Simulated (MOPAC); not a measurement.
**PM6-D3 run of WN2H2Cl2 (SMILES [NH]=[W](=[NH])([Cl])[Cl])**

Aim: the adiabatic ionisation energy of WN2H2Cl2 at PM6-D3, from 2 runs. 

The results are computed with MOPAC 23.2.5.

1 further run of the same task is left out (set aside as unsound or not needed).

## 1. The molecule

The species is WN2H2Cl2 (7 atoms), meant as a singlet with charge 0. SMILES: `[NH]=[W](=[NH])([Cl])[Cl]`. All atoms were displaced at random from a relaxed shape. The run starts from this shape.

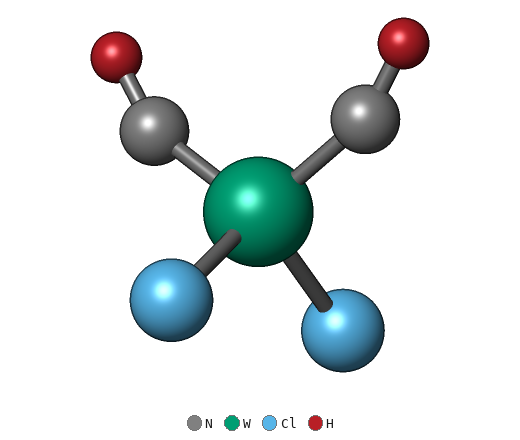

The structure, seen from a chosen angle (nitrogen grey, tungsten teal, chlorine blue, hydrogen red).

## 2. A geometry optimisation at PM6-D3

File calc.mop:

```
PM6-D3 DISP BONDS GNORM=0.02 PRECISE CYCLES=300 AUX(PRECISION=9) THREADS=1
optimise of Cl2H2N2W
[NH]=[W](=[NH])([Cl])[Cl]
N     -0.882994 1    -1.175843 1    -0.412576 1
W      0.468509 1    -0.130680 1    -0.076268 1
N     -0.122711 1     1.380312 1     0.579819 1
Cl     1.763380 1    -1.147969 1     1.459539 1
Cl     1.480244 1     0.342690 1    -2.056882 1
H     -1.872039 1    -1.448360 1    -0.447918 1
H     -0.808151 1     2.027797 1     0.917277 1
```

Started as:

```
$ mopac calc.mop
```

calc.out:

```text
MOPAC v23.2.5
PM6-D3 CALCULATION RESULTS
[...]
 *  GNORM      - EXIT WHEN GRADIENT NORM DROPS BELOW 0.020
[...]
           Empirical Formula: H2 N2 W Cl2  =     7 atoms
      MOLECULAR POINT GROUP   :   C2v
[...]
 CYCLE:     1 TIME:   0.016 TIME LEFT:  2.00D  GRAD.:   146.230 HEAT: -10.52058
[...]
 CYCLE:    30 TIME:   0.008 TIME LEFT:  2.00D  GRAD.:     0.016 HEAT: -30.81602
[...]
     SCF FIELD WAS ACHIEVED
[...]
                              SUM =        -30.81602 KCAL/MOL = FINAL HEAT OF FORMATION
          TOTAL ENERGY            =      -1066.61467 EV
          ELECTRONIC ENERGY       =      -2975.30094 EV
          CORE-CORE REPULSION     =       1908.68627 EV
          COSMO AREA              =        141.72 SQUARE ANGSTROMS
          COSMO VOLUME            =        133.38 CUBIC ANGSTROMS
          GRADIENT NORM           =          0.01627          =       0.00615 PER ATOM
          IONIZATION POTENTIAL    =          8.582454 EV
          HOMO LUMO ENERGIES (EV) =         -8.582  0.578
          NO. OF FILLED LEVELS    =         16
          MOLECULAR WEIGHT        =        284.7852         POINT GROUP:  C2v
[...]
                             CARTESIAN COORDINATES
   1    N       -0.888946298    -1.338791456    -0.484747433
   2    W        0.351576745    -0.102960453    -0.064260463
   3    N       -0.017988322     1.509929818     0.646356447
   4   Cl        1.812014132    -1.150196253     1.448299520
   5   Cl        1.527138431     0.327018251    -2.051849079
   6    H       -1.667345728    -1.906611912    -0.661085685
   7    H       -0.368338987     2.342080201     1.026085189
           Empirical Formula: H2 N2 W Cl2  =     7 atoms
      MOLECULAR POINT GROUP   :   C2v
[...]
              NET ATOMIC CHARGES AND DIPOLE CONTRIBUTIONS
  ATOM NO.   TYPE          CHARGE      No. of ELECS.   s-Pop       p-Pop       d-Pop
    1          N          -0.134229        5.1342     1.48938     3.64485
    2          W           0.082021        5.9180     0.93556     1.49456     3.48786
    3          N          -0.134221        5.1342     1.48938     3.64484
    4         Cl          -0.086702        7.0867     1.99070     5.09390     0.00210
    5         Cl          -0.086684        7.0867     1.99070     5.09389     0.00210
    6          H           0.179908        0.8201     0.82009
    7          H           0.179907        0.8201     0.82009
 DIPOLE           X         Y         Z       TOTAL
 POINT-CHG.    -2.426     0.568     0.437     2.530
 HYBRID         0.653    -0.153    -0.118     0.681
 SUM           -1.773     0.415     0.319     1.849
[...]
 * JOB ENDED NORMALLY *
[...]
```

Wall time 0.22 s (1 thread of Arm Neoverse V1, shared host).

Steps, from the record of the run:

```tsv
step	energy from the first frame kept (eV)	largest force (eV/Å)
0	0.0000	4.4425
2	-0.3787	2.5098
4	-0.5490	0.8638
6	-0.6900	0.7518
8	-0.8424	0.4179
10	-0.8573	0.2071
12	-0.8730	0.1566
14	-0.8787	0.1207
16	-0.8797	0.0520
18	-0.8800	0.0194
20	-0.8801	0.0074
22	-0.8801	0.0072
24	-0.8801	0.0019
26	-0.8801	0.0015
28	-0.8801	0.0010
29	-0.8801	0.0004
```

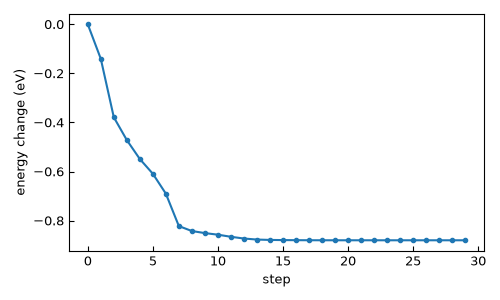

Energy along the run.

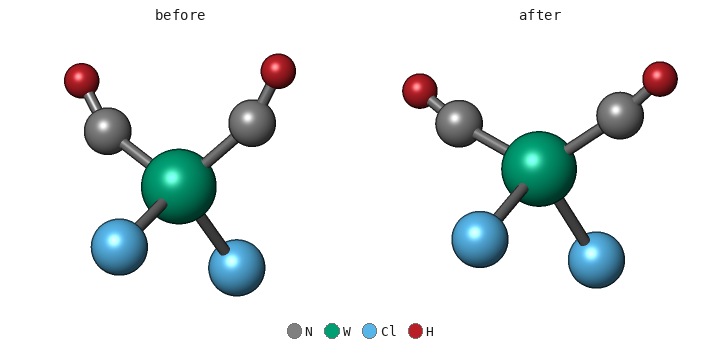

Before and after, at one scale.

After the run. Bond lengths: N1–W2 1.801 Å, W2–N3 1.801 Å, W2–Cl4 2.349 Å, W2–Cl5 2.349 Å, N1–H6 0.980 Å, N3–H7 0.979 Å. Angles: N1–W2–N3 124.4°, N1–W2–Cl4 105.8°, N1–W2–Cl5 105.8°, N3–W2–Cl4 105.8°, N3–W2–Cl5 105.8°, Cl4–W2–Cl5 108.4°, W2–N1–H6 170.9°, W2–N3–H7 170.9°.

## 3. The doublet cation: a geometry optimisation at PM6-D3

File mol.mop:

```
DISP CHARGE=1 GNORM=0.05 CYCLES=300 PM6-D3 AUX(PRECISION=6) T=10M THREADS=1


N     -0.888946 +1    -1.338791 +1    -0.484747 +1
W      0.351577 +1    -0.102960 +1    -0.064260 +1
N     -0.017988 +1     1.509930 +1     0.646356 +1
Cl     1.812014 +1    -1.150196 +1     1.448300 +1
Cl     1.527138 +1     0.327018 +1    -2.051849 +1
H     -1.667346 +1    -1.906612 +1    -0.661086 +1
H     -0.368339 +1     2.342080 +1     1.026085 +1
```

Started as:

```
$ mopac mol.mop
```

mol.out:

```text
MOPAC v23.2.5
PM6-D3 CALCULATION RESULTS
[...]
 *  GNORM      - EXIT WHEN GRADIENT NORM DROPS BELOW 0.050
[...]
           Empirical Formula: H2 N2 W Cl2  =     7 atoms
      MOLECULAR POINT GROUP   :   C2v
[...]
 CYCLE:     1 TIME:   0.023 TIME LEFT: 10.00M  GRAD.:   152.460 HEAT:  153.4336
[...]
 CYCLE:    36 TIME:   0.008 TIME LEFT: 10.00M  GRAD.:     0.034 HEAT:  135.3075
[...]
     SCF FIELD WAS ACHIEVED
[...]
                              SUM =        135.30750 KCAL/MOL = FINAL HEAT OF FORMATION
          TOTAL ENERGY            =      -1059.40927 EV
          ELECTRONIC ENERGY       =      -2979.18399 EV
          CORE-CORE REPULSION     =       1919.77472 EV
          COSMO AREA              =        140.51 SQUARE ANGSTROMS
          COSMO VOLUME            =        131.65 CUBIC ANGSTROMS
          GRADIENT NORM           =          0.03427          =       0.01295 PER ATOM
          IONIZATION POTENTIAL    =         13.150439 EV
          ALPHA SOMO LUMO (EV)    =        -14.271 -4.115
          BETA  SOMO LUMO (EV)    =        -13.150 -6.232
          NO. OF ALPHA ELECTRONS  =         16
          NO. OF BETA  ELECTRONS  =         15
          MOLECULAR WEIGHT        =        284.7852         POINT GROUP:  C2v
[...]
                             CARTESIAN COORDINATES
   1    N       -1.066662875    -1.149020641    -0.389016117
   2    W        0.438015102    -0.123322805    -0.079676437
   3    N       -0.278465935     1.422634752     0.633201065
   4   Cl        1.880276756    -1.127809357     1.338008577
   5   Cl        1.606127651     0.270493430    -1.971643355
   6    H       -1.834614067    -1.734748717    -0.573167995
   7    H       -0.608300354     2.265689248     1.016982928
           Empirical Formula: H2 N2 W Cl2  =     7 atoms
      MOLECULAR POINT GROUP   :   C2v
[...]
              NET ATOMIC CHARGES AND DIPOLE CONTRIBUTIONS
  ATOM NO.   TYPE          CHARGE      No. of ELECS.   s-Pop       p-Pop       d-Pop
    1          N           0.051486        4.9485     1.48629     3.46223
    2          W           0.133473        5.8665     0.92578     1.32129     3.61946
    3          N           0.051540        4.9485     1.48626     3.46220
    4         Cl           0.169256        6.8307     1.98965     4.83876     0.00233
    5         Cl           0.169197        6.8308     1.98965     4.83882     0.00233
    6          H           0.212522        0.7875     0.78748
    7          H           0.212525        0.7875     0.78747
 DIPOLE           X         Y         Z       TOTAL
 POINT-CHG.    -2.795     0.655     0.509     2.916
 HYBRID         1.186    -0.279    -0.216     1.238
 SUM           -1.609     0.377     0.293     1.678
[...]
                    (S**2)  =    1.040695
[...]
 * JOB ENDED NORMALLY *
[...]
```

Wall time 0.32 s (1 thread of Arm Neoverse V1, shared host).

The path in brief:

```tsv
step	energy from the first frame kept (eV)	largest force (eV/Å)
0	0.0000	5.4844
2	-0.5264	1.1977
4	-0.6657	0.7280
6	-0.7082	0.2787
8	-0.7404	0.5659
10	-0.7697	0.2372
12	-0.7796	0.1923
14	-0.7832	0.1444
16	-0.7852	0.0528
18	-0.7859	0.0128
20	-0.7859	0.0103
22	-0.7858	0.0231
24	-0.7860	0.0041
26	-0.7860	0.0024
28	-0.7860	0.0026
30	-0.7860	0.0025
32	-0.7860	0.0016
34	-0.7860	0.0021
35	-0.7860	0.0010
```

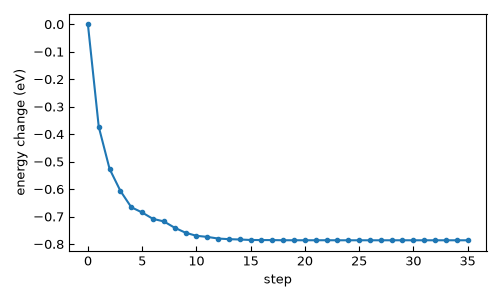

Energy along the run.

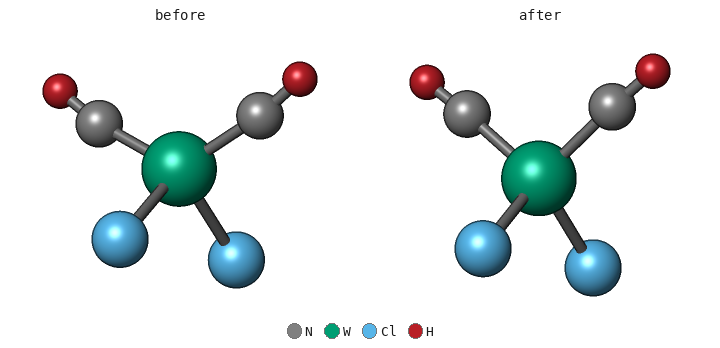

Before and after, at one scale.

After the run. Bond lengths: N1–W2 1.847 Å, W2–N3 1.847 Å, W2–Cl4 2.258 Å, W2–Cl5 2.258 Å, N1–H6 0.983 Å, N3–H7 0.983 Å. Angles: N1–W2–N3 102.3°, N1–W2–Cl4 112.2°, N1–W2–Cl5 112.2°, N3–W2–Cl4 112.2°, N3–W2–Cl5 112.2°, Cl4–W2–Cl5 105.9°, W2–N1–H6 176.8°, W2–N3–H7 176.8°.

## 4. Results

At PM6-D3:

| quantity | value |
| --- | --- |
| run 1, PM6-D3: total energy at the end | -39.19737 Eh |
| run 1, PM6-D3: dipole moment | 1.85 D |
| run 1, PM6-D3: HOMO energy | -8.58 eV |
| run 1, PM6-D3: LUMO energy | 0.58 eV |
| run 1, PM6-D3: HOMO–LUMO gap | 9.16 eV |
| run 1, PM6-D3: dispersion energy | -8.55 kJ/mol |
| run 1, PM6-D3: heat of formation | -30.8 kcal/mol |
| doublet cation: total energy at the end | -38.93257 Eh |
| doublet cation: HOMO energy (over α and β) | -13.15 eV |
| doublet cation: LUMO energy (over α and β) | -6.23 eV |
| doublet cation: dispersion energy | -8.70 kJ/mol |
| doublet cation: heat of formation | 135.3 kcal/mol |
| doublet cation: ⟨S²⟩ | 1.041 |
| adiabatic ionisation energy (to the doublet cation, no zero-point term) | 7.204 eV |

**Reading.** The adiabatic ionisation energy (to the doublet cation, no zero-point term) is 7.20 eV (166 kcal/mol). The optimisation (run 1, PM6-D3) took 29 steps and changed the energy by -0.880 eV. ⟨S²⟩ (doublet cation) is 1.04 where a pure doublet has 0.75: the reference is spin-contaminated. The optimisation (doublet cation) took 35 steps and changed the energy by -0.786 eV.
